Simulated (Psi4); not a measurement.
# CAM-B3LYP/def2-TZVP (density fitting, sweep point 3) run of CH5BOSi (SMILES B[SiH2]C=O)

Aim: the energy change on altering one bond length of CH5BOSi at CAM-B3LYP/def2-TZVP (density fitting, sweep point 3), from 2 runs. 

The calculation is run with Psi4 1.11.

**1. The system as given**

The species is CH5BOSi (9 atoms), meant as a singlet with charge 0. SMILES: `B[SiH2]C=O`. The shape is that of a PBE0-D4/def2-TZVP optimisation. This is one conformer, not always the lowest.

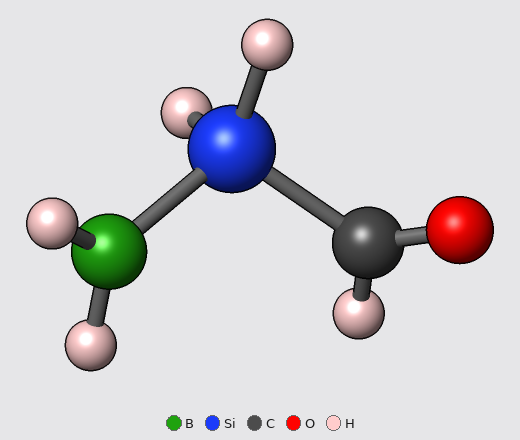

The structure, seen from a chosen angle (boron green, silicon blue, carbon dark grey, oxygen red, hydrogen pink).

**2. A single-point energy at CAM-B3LYP/def2-TZVP (density fitting, sweep point 3)**

job.in reads:

```
memory 1600 MB

molecule mol {
  0 1
  B     -0.950100     0.850000    -1.073100
  Si     0.610800    -0.206000    -0.386500
  C      0.330600    -0.553700     1.494500
  O      1.022800    -0.098400     2.365800
  H     -2.057600     0.518200    -0.767000
  H     -0.828800     1.799400    -1.786900
  H      1.958100     0.387600    -0.570700
  H      0.542000    -1.540900    -1.055900
  H     -0.539200    -1.202400     1.762900
  symmetry c1
}

set {
  basis                def2-TZVP
  puream               true
  scf_type             df
  dft_radial_points    99
  dft_spherical_points 590
}

result = energy("cam-b3lyp")
```

The run is started by

```
$ psi4 -i job.in -o job.out -n 1
```

job.out:

```text
[...]
  Running in c1 symmetry.
[...]
  Nuclear repulsion =  133.931017733936073
[...]
  Multiplicity = 1
[...]
  Nalpha       = 19
  Nbeta        = 19
[...]
    Number of basis functions: 160
[...]
   @DF-RKS iter   1:  -430.47048024842417   -8.42567e-01   3.67670e-03 ADIIS/DIIS
[...]
   @DF-RKS iter   9:  -430.60904459072844   -6.33580e-08   2.94734e-07 DIIS
[...]
    Orbital Energies [Eh]
    ---------------------
    Doubly Occupied:
       1A    -66.182594     2A    -19.215834     3A    -10.337250
       4A     -6.854019     5A     -5.349716     6A     -3.708205
       7A     -3.707741     8A     -3.706601     9A     -1.144565
      10A     -0.710010    11A     -0.629836    12A     -0.572220
      13A     -0.534231    14A     -0.488534    15A     -0.475127
      16A     -0.445408    17A     -0.414026    18A     -0.376756
      19A     -0.308785
[...]
  @DF-RKS Final Energy:  -430.60904459072844
   => Energetics <=
    Nuclear Repulsion Energy =            133.9310177339360735
    One-Electron Energy =                -857.9502922285296336
    Two-Electron Energy =                 323.6862798401993473
    DFT Exchange-Correlation Energy =     -30.2760499363342284
    Empirical Dispersion Energy =           0.0000000000000000
    VV10 Nonlocal Energy =                  0.0000000000000000
    Total Energy =                       -430.6090445907284447
[...]
 Multipole Moments:
 ------------------------------------------------------------------------------------
     Multipole            Electronic (a.u.)      Nuclear  (a.u.)        Total (a.u.)
 ------------------------------------------------------------------------------------
 L = 1.  Multiply by 2.5417464519 to convert [e a0] to [Debye]
 Dipole X            :          0.7476905           -1.3020033           -0.5543128
 Dipole Y            :          0.4322964           -0.6078759           -0.1755795
 Dipole Z            :          2.0538621           -2.8435940           -0.7897319
 Magnitude           :                                                    0.9806973
[...]
```

Wall time 18 s (1 thread of AMD EPYC 9R45 (Zen 5), shared host); peak memory 1.4 GiB.

**3. The distorted shape, same level**

job.dat reads:

```
memory 1.6 GB

molecule {
  B     -1.503861     0.485759    -1.770142
  Si     0.057039    -0.570241    -1.083542
  C     -0.223161    -0.917941     0.797458
  O      1.022800    -0.098400     2.365800
  H     -2.611361     0.153959    -1.464042
  H     -1.382561     1.435159    -2.483942
  H      1.404339     0.023359    -1.267742
  H     -0.011761    -1.905141    -1.752942
  H     -1.092961    -1.566641     1.065858
  symmetry c1
}

set basis def2-TZVP
set puream true
set scf_type df
set dft_radial_points 99
set dft_spherical_points 590

energy('cam-b3lyp')
print_variables()
```

The run is started by

```
$ psi4 -i job.dat -o job.out -n 1
```

job.out:

```text
[...]
  Running in c1 symmetry.
[...]
  Nuclear repulsion =  117.493166758103271
[...]
  Multiplicity = 1
[...]
  Nalpha       = 19
  Nbeta        = 19
[...]
    Number of basis functions: 160
[...]
   @DF-RKS iter   1:  -429.97732138070120   -1.13017e+00   5.29437e-03 ADIIS/DIIS
[...]
   @DF-RKS iter  18:  -430.31734966024658   -9.35279e-08   5.69197e-07 DIIS
[...]
    Orbital Energies [Eh]
    ---------------------
    Doubly Occupied:
       1A    -66.215774     2A    -19.212549     3A    -10.394253
       4A     -6.879382     5A     -5.381157     6A     -3.740287
       7A     -3.739036     8A     -3.737875     9A     -0.912501
      10A     -0.775464    11A     -0.652677    12A     -0.582102
      13A     -0.479209    14A     -0.468757    15A     -0.431074
      16A     -0.408302    17A     -0.365620    18A     -0.319138
      19A     -0.316349
[...]
  @DF-RKS Final Energy:  -430.31734966024658
   => Energetics <=
    Nuclear Repulsion Energy =            117.4931667581032713
    One-Electron Energy =                -824.9556595840856517
    Two-Electron Energy =                 307.1682599070060746
    DFT Exchange-Correlation Energy =     -30.0231167412702398
    Empirical Dispersion Energy =           0.0000000000000000
    VV10 Nonlocal Energy =                  0.0000000000000000
    Total Energy =                       -430.3173496602465775
[...]
 Multipole Moments:
 ------------------------------------------------------------------------------------
     Multipole            Electronic (a.u.)      Nuclear  (a.u.)        Total (a.u.)
 ------------------------------------------------------------------------------------
 L = 1.  Multiply by 2.5417464519 to convert [e a0] to [Debye]
 Dipole X            :          0.5346183           -1.7618000           -1.2271817
 Dipole Y            :          0.4429364           -0.9103111           -0.4673746
 Dipole Z            :          1.4663043           -3.4223592           -1.9560549
 Magnitude           :                                                    2.3559637
[...]
```

Run time: 30 s. Hardware: 1 thread of AMD EPYC 9R45 (Zen 5), shared host; peak memory 1.3 GiB.

**4. Summary of results**

At CAM-B3LYP/def2-TZVP (density fitting, sweep point 3):

```
                                                         quantity          value
                                        first shape: total energy  -430.60904 Eh
                                       first shape: dipole moment         2.49 D
                                         first shape: HOMO energy       -8.40 eV
                                         first shape: LUMO energy       -1.71 eV
                                       first shape: HOMO–LUMO gap        6.69 eV
                                    distorted shape: total energy  -430.31735 Eh
                                   distorted shape: dipole moment         5.99 D
                                     distorted shape: HOMO energy       -8.61 eV
                                     distorted shape: LUMO energy       -3.51 eV
                                   distorted shape: HOMO–LUMO gap        5.10 eV
energy change with the C3–O4 bond stretched from 1.202 to 2.164 Å       7.937 eV
```

What this shows: With the C3–O4 bond stretched from 1.202 to 2.164 Å the energy rises by 7.94 eV (766 kJ/mol). The first shape isn't relaxed at this level, so the change isn't measured from a minimum. A restricted reference can't describe the breaking bond well at this length.
